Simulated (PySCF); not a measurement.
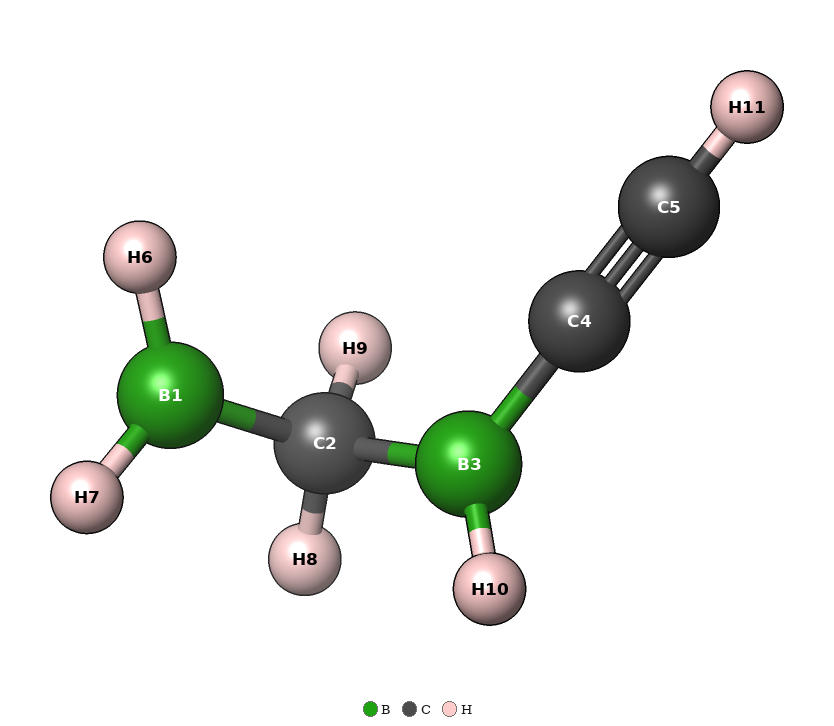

Computed geometry: GFN2-xTB optimisation. No frequency run is at hand to confirm it as a minimum. Properties computed with B3LYP/pcJ-1 indirect spin-spin coupling, non-relativistic, gas phase (PySCF 2.14.0). Isotopes: 11B, 13C, 1H.

Give the spin–spin coupling constants of these pairs, with the number of bonds between them: B1/H7, B1/H6, C2/B3, B3/H10, B3/C4, B1/H8, B1/H9, B1/B3, B3/C5, B3/H9, B1/C4, B3/H11.

```csv
pair,bonds apart,J (Hz)
"B1, H7",1,133.3
"B1, H6",1,135.8
"C2, B3",1,38.1
"B3, H10",1,142.5
"B3, C4",1,95.0
"B1, H8",2,−8.5
"B1, H9",2,−8.4
"B1, B3",2,1.2
"B3, C5",2,19.2
"B3, H9",2,−8.0
"B1, C4",3,−0.5
"B3, H11",3,3.0
```

The geometry is semi-empirical. Around B such bond lengths and angles can be off by a tenth of an ångström or more and by several degrees, and values that hang on the shape move with them.

Cost: the B3LYP/pcJ-1 indirect spin-spin coupling run behind this (11 atoms in its input) needed 35 s (wall time) on one thread of Arm Neoverse N1, with a peak memory of 0.78 GiB. The host was shared with other jobs, which can slow a run.
